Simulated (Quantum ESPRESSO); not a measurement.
**Band extrema and thermoelectric coefficients of ZnS (6H polytype, cell built by hand)**

Aim: where do the bands of ZnS (6H polytype, cell built by hand) have their extrema, how heavy are electrons and holes, and what Seebeck coefficient follows?

Program: Quantum ESPRESSO 7.5. Level of theory: DFT PBEsol, scalar-relativistic, plane waves, GBRV ultrasoft pseudopotentials. Results are calculated unless marked as measured.

## Step 1: The structure

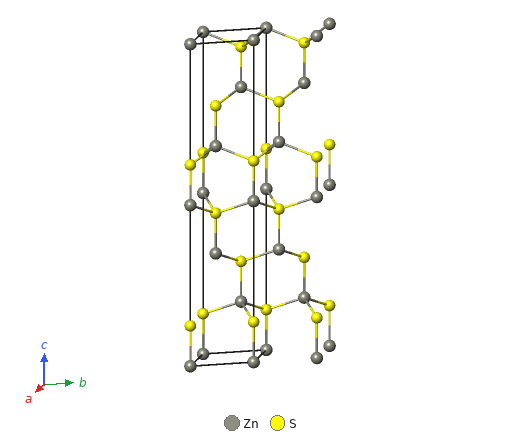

Start, viewed slightly off an axis; zinc grey, sulfur yellow. 1×2×1 cells are drawn. Bonds to atoms that aren't drawn are left out. Some periodic images of atoms are drawn too.

Structure file:

```cif
data_structure
_symmetry_space_group_name_H-M 'P6_3mc'
_symmetry_Int_Tables_number 186
_cell_length_a 3.8230
_cell_length_b 3.8230
_cell_length_c 18.7288
_cell_angle_alpha 90.000
_cell_angle_beta 90.000
_cell_angle_gamma 120.000
_cell_volume 237.06
loop_
_atom_site_label
_atom_site_type_symbol
_atom_site_symmetry_multiplicity
_atom_site_Wyckoff_symbol
_atom_site_fract_x
_atom_site_fract_y
_atom_site_fract_z
_atom_site_occupancy
Zn1 Zn 2 a 0.00000 0.00000 0.00000 1
Zn2 Zn 2 b 0.33333 0.66667 0.16667 1
Zn3 Zn 2 b 0.66667 0.33333 0.33333 1
S1 S 2 a 0.00000 0.00000 0.12500 1
S2 S 2 b 0.33333 0.66667 0.29167 1
S3 S 2 b 0.66667 0.33333 0.45833 1
```

## Step 2: A first look on a coarse mesh

A coarse mesh with broad smearing shows cheaply whether there is a gap and how far the cell is from rest. The later settings follow from it.

File probe.in:

```
&control
   calculation = 'scf'
   prefix = 'x'
   outdir = './tmp'
   pseudo_dir = './pseudo'
   tprnfor = .true.
   tstress = .true.
   verbosity = 'high'
/
&system
   ibrav = 0
   nat = 12
   ntyp = 2
   ecutwfc = 45.0
   ecutrho = 270.0
   occupations = 'smearing'
   smearing = 'gaussian'
   degauss = 0.01
/
&electrons
   conv_thr = 1.0d-07
   mixing_beta = 0.7
   electron_maxstep = 100
/
ATOMIC_SPECIES
 Zn     65.3800  Zn.upf
 S      32.0600  S.upf
CELL_PARAMETERS angstrom
     3.823000000    0.000000000    0.000000000
    -1.911500000    3.310815000    0.000000000
     0.000000000    0.000000000   18.728799000
ATOMIC_POSITIONS crystal
 Zn     0.000000000   0.000000000   0.000000000
 Zn     0.333333000   0.666667000   0.166667000
 Zn     0.666667000   0.333333000   0.333333000
 Zn     0.000000000   0.000000000   0.500000000
 Zn     0.666667000   0.333333000   0.666667000
 Zn     0.333333000   0.666667000   0.833333000
 S      0.000000000   0.000000000   0.125000000
 S      0.333333000   0.666667000   0.291667000
 S      0.666667000   0.333333000   0.458333000
 S      0.000000000   0.000000000   0.625000000
 S      0.666667000   0.333333000   0.791667000
 S      0.333333000   0.666667000   0.958333000
K_POINTS automatic
 6 6 1 0 0 0
```

On the command line:

```console
$ OMP_NUM_THREADS=1 mpirun -n 4 pw.x -nk 4 -in probe.in > probe.out
```

Output:

```text
Program PWSCF v.7.5

     This program is part of the open-source Quantum ESPRESSO suite
     for quantum simulation of materials; please cite
         "P. Giannozzi et al., J. Phys.:Condens. Matter 21 395502 (2009);
         "P. Giannozzi et al., J. Phys.:Condens. Matter 29 465901 (2017);
         "P. Giannozzi et al., J. Chem. Phys. 152 154105 (2020);
     in publications or presentations arising from this work. More details at

     Message from routine setup:
     using ibrav=0 with symmetry is DISCOURAGED, use correct ibrav instead

     G-vector sticks info
     --------------------
     sticks:   dense  smooth     PW     G-vecs:    dense   smooth      PW
     Sum         955     649    199               119639    65359   10517

     Using Slab Decomposition

     bravais-lattice index     =            0
     lattice parameter (alat)  =       7.2244  a.u.
     unit-cell volume          =    1599.7265 (a.u.)^3
     number of atoms/cell      =           12
     number of atomic types    =            2
     number of electrons       =       156.00
     number of Kohn-Sham states=           94
     kinetic-energy cutoff     =      45.0000  Ry
     charge density cutoff     =     270.0000  Ry
     scf convergence threshold =      1.0E-07
     mixing beta               =       0.7000
     number of iterations used =            8  plain     mixing
     Exchange-correlation= SLA  PW   PSX  PSC
                           (   1   4  10   8   0   0   0)

     celldm(1)=   7.224423  celldm(2)=   0.000000  celldm(3)=   0.000000
     celldm(4)=   0.000000  celldm(5)=   0.000000  celldm(6)=   0.000000

     crystal axes: (cart. coord. in units of alat)
               a(1) = (   1.000000   0.000000   0.000000 )
               a(2) = (  -0.500000   0.866025   0.000000 )
               a(3) = (   0.000000   0.000000   4.898980 )

     reciprocal axes: (cart. coord. in units 2 pi/alat)
               b(1) = (  1.000000  0.577350 -0.000000 )
               b(2) = (  0.000000  1.154701  0.000000 )
               b(3) = (  0.000000 -0.000000  0.204124 )

     PseudoPot. # 1 for Zn read from file:
     ./pseudo/Zn.upf
     Pseudo is Ultrasoft, Zval = 20.0
     Using radial grid of  943 points,  6 beta functions with:
                l(1) =   0
                l(2) =   0
                l(3) =   1
                l(4) =   1
                l(5) =   2
                l(6) =   2
     Q(r) pseudized with  8 coefficients,  rinner =    1.100   1.100   1.100
                                                       1.100   1.100

     PseudoPot. # 2 for S  read from file:
     ./pseudo/S.upf
     Pseudo is Ultrasoft + core correction, Zval =  6.0
     Using radial grid of  907 points,  6 beta functions with:
                l(1) =   0
                l(2) =   0
                l(3) =   1
                l(4) =   1
                l(5) =   2
                l(6) =   2
     Q(r) pseudized with  8 coefficients,  rinner =    1.300   1.300   1.300
                                                       1.300   1.300

     atomic species   valence    mass     pseudopotential
     Zn               20.00    65.38000     Zn( 1.00)
     S                 6.00    32.06000     S ( 1.00)

     12 Sym. Ops. (no inversion) found ( 6 have fractional translation)

                                    s                        frac. trans.

      isym =  1     identity

 cryst.   s( 1) = (     1          0          0      )
                  (     0          1          0      )
                  (     0          0          1      )

 cart.    s( 1) = (  1.0000000  0.0000000  0.0000000 )
                  (  0.0000000  1.0000000  0.0000000 )
                  (  0.0000000  0.0000000  1.0000000 )

      isym =  2     180 deg rotation - cart. axis [0,0,1]

 cryst.   s( 2) = (    -1          0          0      )    f =(  0.0000000 )
                  (     0         -1          0      )       (  0.0000000 )
                  (     0          0          1      )       ( -0.5000000 )

 cart.    s( 2) = ( -1.0000000  0.0000000  0.0000000 )    f =(  0.0000000 )
                  (  0.0000000 -1.0000000  0.0000000 )       (  0.0000000 )
                  (  0.0000000  0.0000000  1.0000000 )       ( -2.4494898 )

      isym =  3      60 deg rotation - cryst. axis [0,0,1]

 cryst.   s( 3) = (     1          1          0      )    f =(  0.0000000 )
                  (    -1          0          0      )       (  0.0000000 )
                  (     0          0          1      )       ( -0.5000000 )

 cart.    s( 3) = (  0.5000000 -0.8660254  0.0000000 )    f =(  0.0000000 )
                  (  0.8660254  0.5000000  0.0000000 )       (  0.0000000 )
                  (  0.0000000  0.0000000  1.0000000 )       ( -2.4494898 )

      isym =  4      60 deg rotation - cryst. axis [0,0,-1]

 cryst.   s( 4) = (     0         -1          0      )    f =(  0.0000000 )
                  (     1          1          0      )       (  0.0000000 )
                  (     0          0          1      )       ( -0.5000000 )

 cart.    s( 4) = (  0.5000000  0.8660254  0.0000000 )    f =(  0.0000000 )
                  ( -0.8660254  0.5000000  0.0000000 )       (  0.0000000 )
                  (  0.0000000  0.0000000  1.0000000 )       ( -2.4494898 )

      isym =  5     120 deg rotation - cryst. axis [0,0,1]

 cryst.   s( 5) = (     0          1          0      )
                  (    -1         -1          0      )
                  (     0          0          1      )

 cart.    s( 5) = ( -0.5000000 -0.8660254  0.0000000 )
                  (  0.8660254 -0.5000000  0.0000000 )
                  (  0.0000000  0.0000000  1.0000000 )

      isym =  6     120 deg rotation - cryst. axis [0,0,-1]

 cryst.   s( 6) = (    -1         -1          0      )
                  (     1          0          0      )
                  (     0          0          1      )

 cart.    s( 6) = ( -0.5000000  0.8660254  0.0000000 )
                  ( -0.8660254 -0.5000000  0.0000000 )
                  (  0.0000000  0.0000000  1.0000000 )

      isym =  7     inv. 180 deg rotation - cart. axis [0,1,0]

 cryst.   s( 7) = (     1          0          0      )    f =(  0.0000000 )
                  (    -1         -1          0      )       (  0.0000000 )
                  (     0          0          1      )       ( -0.5000000 )

 cart.    s( 7) = (  1.0000000  0.0000000  0.0000000 )    f =(  0.0000000 )
                  (  0.0000000 -1.0000000  0.0000000 )       (  0.0000000 )
                  (  0.0000000  0.0000000  1.0000000 )       ( -2.4494898 )

[...]
occupation numbers
[...]
0.0000   0.0000   0.0000   0.0000   0.0000   0.0000

          k = 0.0000 0.3849 0.0000 (  8148 PWs)   bands (ev):

  -117.9493-117.9493-117.9459-117.9459-117.9373-117.9372 -72.2791 -72.2791
[...]
13.0144  13.5319  13.5576  14.0168  14.3105  14.5122

     occupation numbers
[...]
0.0000   0.0000   0.0000   0.0000   0.0000   0.0000

          k = 0.0000-0.5774 0.0000 (  8170 PWs)   bands (ev):

  -117.9493-117.9493-117.9459-117.9459-117.9373-117.9372 -72.2792 -72.2792
[...]
12.8225  13.3025  13.4353  14.3415  14.3504  14.4138

     occupation numbers
[...]
0.0000   0.0000   0.0000   0.0000   0.0000   0.0000

          k = 0.1667 0.2887 0.0000 (  8178 PWs)   bands (ev):

  -117.9493-117.9493-117.9460-117.9459-117.9373-117.9372 -72.2791 -72.2791
[...]
12.5538  12.7604  13.3634  13.5232  13.5256  13.5941

     occupation numbers
[...]
0.0000   0.0000   0.0000   0.0000   0.0000   0.0000

          k = 0.1667 0.4811 0.0000 (  8150 PWs)   bands (ev):

  -117.9493-117.9493-117.9459-117.9459-117.9372-117.9372 -72.2792 -72.2792
[...]
12.7374  13.1212  13.4244  13.9161  14.1715  14.4464

     occupation numbers
[...]
0.0000   0.0000   0.0000   0.0000   0.0000   0.0000

          k = 0.3333 0.5774 0.0000 (  8196 PWs)   bands (ev):

  -117.9493-117.9493-117.9460-117.9460-117.9373-117.9373 -72.2792 -72.2792
[...]
13.3624  13.3624  13.9789  13.9789  14.1185  14.9958

     occupation numbers
[...]
1.0000   1.0000   1.0000   1.0000   1.0000   1.0000   1.0000   1.0000
     1.0000   1.0000   1.0000   1.0000   1.0000   1.0000   1.0000   1.0000
     1.0000   1.0000   1.0000   1.0000   1.0000   1.0000   1.0000   1.0000
     1.0000   1.0000   1.0000   1.0000   1.0000   1.0000   1.0000   1.0000
     1.0000   1.0000   1.0000   1.0000   1.0000   1.0000   1.0000   1.0000
     1.0000   1.0000   1.0000   1.0000   1.0000   1.0000   1.0000   1.0000
     1.0000   1.0000   1.0000   1.0000   1.0000   1.0000   0.0000   0.0000
     0.0000   0.0000   0.0000   0.0000   0.0000   0.0000   0.0000   0.0000
     0.0000   0.0000   0.0000   0.0000   0.0000   0.0000

     the Fermi energy is     7.8773 ev

!    total energy              =   -2912.22554194 Ry
     estimated scf accuracy    <       0.00000002 Ry
     smearing contrib. (-TS)   =      -0.00000000 Ry
     internal energy E=F+TS    =   -2912.22554194 Ry

     The total energy is F=E-TS. E is the sum of the following terms:
     one-electron contribution =   -2729.34584565 Ry
     hartree contribution      =    1404.47079170 Ry
     xc contribution           =    -300.76057111 Ry
     ewald contribution        =   -1286.58991688 Ry

     convergence has been achieved in   9 iterations

     Forces acting on atoms (cartesian axes, Ry/au):

     atom    1 type  1   force =    -0.00000000    0.00000000   -0.00032926
     atom    2 type  1   force =    -0.00000000   -0.00000000    0.00025829
     atom    3 type  1   force =     0.00000000   -0.00000000   -0.00005383
     atom    4 type  1   force =     0.00000000   -0.00000000   -0.00032926
     atom    5 type  1   force =     0.00000000    0.00000000    0.00025829
     atom    6 type  1   force =     0.00000000    0.00000000   -0.00005383
     atom    7 type  2   force =    -0.00000000   -0.00000000    0.00111286
     atom    8 type  2   force =    -0.00000000   -0.00000000   -0.00010232
     atom    9 type  2   force =    -0.00000000   -0.00000000   -0.00088574
     atom   10 type  2   force =    -0.00000000   -0.00000000    0.00111286
     atom   11 type  2   force =     0.00000000    0.00000000   -0.00010232
     atom   12 type  2   force =    -0.00000000    0.00000000   -0.00088574
     The non-local contrib.  to forces
     atom    1 type  1   force =     0.00000000    0.00000000   -0.00194541
     atom    2 type  1   force =     0.00000000   -0.00000000   -0.00456815
     atom    3 type  1   force =     0.00000000    0.00000000    0.00178953
     atom    4 type  1   force =     0.00000000   -0.00000000   -0.00194541
[...]
The ionic contribution  to forces
[...]
The local contribution  to forces
[...]
The core correction contribution to forces
[...]
The Hubbard contrib.    to forces
[...]
The SCF correction term to forces
[...]
atom    5 type  1   force =    -0.00000023    0.00000013    0.00000060
     atom    6 type  1   force =     0.00000023   -0.00000013    0.00005836
     atom    7 type  2   force =    -0.00000000    0.00000000    0.00001691
     atom    8 type  2   force =     0.00000000   -0.00000000    0.00000896
     atom    9 type  2   force =    -0.00000000    0.00000000   -0.00001538
     atom   10 type  2   force =     0.00000000   -0.00000000    0.00001691
     atom   11 type  2   force =    -0.00000000    0.00000000    0.00000896
     atom   12 type  2   force =     0.00000000   -0.00000000   -0.00001538

     Total force =     0.002103     Total SCF correction =     0.000090

     Computing stress (Cartesian axis) and pressure

          total   stress  (Ry/bohr**3)                   (kbar)     P=      -21.94
  -0.00015156   0.00000000   0.00000000          -22.30        0.00        0.00
   0.00000000  -0.00015156   0.00000000            0.00      -22.30        0.00
   0.00000000   0.00000000  -0.00014430            0.00        0.00      -21.23

     kinetic stress (kbar)  17654.20      0.00      0.00
                                0.00  17654.20      0.00
                                0.00      0.00  17654.35

     local   stress (kbar) -13494.54      0.00      0.00
                                0.00 -13494.54     -0.00
                                0.00     -0.00 -14154.87

     nonloc. stress (kbar)    749.48      0.00      0.00
                                0.00    749.48     -0.00
                                0.00     -0.00    749.11

     hartree stress (kbar)  42954.93     -0.00      0.00
                               -0.00  42954.93     -0.00
                                0.00     -0.00  43240.21

     exc-cor stress (kbar)  -6168.62      0.00     -0.00
                                0.00  -6168.62      0.00
                               -0.00      0.00  -6168.48

     corecor stress (kbar)  -2155.64     -0.00     -0.00
                               -0.00  -2155.64     -0.00
                               -0.00     -0.00  -2155.59

     ewald   stress (kbar) -39562.10     -0.00     -0.00
                               -0.00 -39562.10      0.00
                               -0.00      0.00 -39185.96

     hubbard stress (kbar)      0.00      0.00      0.00
                                0.00      0.00      0.00
                                0.00      0.00      0.00

     DFT-D   stress (kbar)      0.00      0.00      0.00
[...]
XDM     stress (kbar)      0.00      0.00      0.00
[...]
dft-nl  stress (kbar)      0.00      0.00      0.00
                                0.00      0.00      0.00
                                0.00      0.00      0.00

     TS-vdW  stress (kbar)      0.00      0.00      0.00
                                0.00      0.00      0.00
                                0.00      0.00      0.00

     MDB     stress (kbar)      0.00      0.00      0.00
                                0.00      0.00      0.00
                                0.00      0.00      0.00

     3D-RISM stress (kbar)      0.00      0.00      0.00
                                0.00      0.00      0.00
                                0.00      0.00      0.00

     Writing all to output data dir ./tmp/x.save/ :
     XML data file, charge density, pseudopotentials, collected wavefunctions

   JOB DONE.
```

The job ended after 54 s (4 MPI ranks of Arm Neoverse V1, shared host; peak memory 0.28 GiB).

A gap read on the k-mesh alone can miss the band edges.

This step gave:

```yaml
free_energy: -39622.8470 eV
energy_per_atom: -3301.9039 eV
volume_per_atom: 19.75 Å³
pressure: -2.194 GPa
gap_on_the_ground_state_mesh: 1.987 eV
```

The cell starts stretched (-2.2 GPa), and the mesh shows a gap of 1.99 eV.

[end of part 1 of 7]

[Launcher and loader lines and one remark on files are left out of these logs.]

[Logs are printed without paths, hosts, clocks, repeated set-up lines and the standing remarks that a program may print on its own settings, such as how far it seeks lower states.]

[Hosts, paths, dates, database ids (printed as entryN), source tags and the programs' standing remarks are cut or masked in the printed files.]
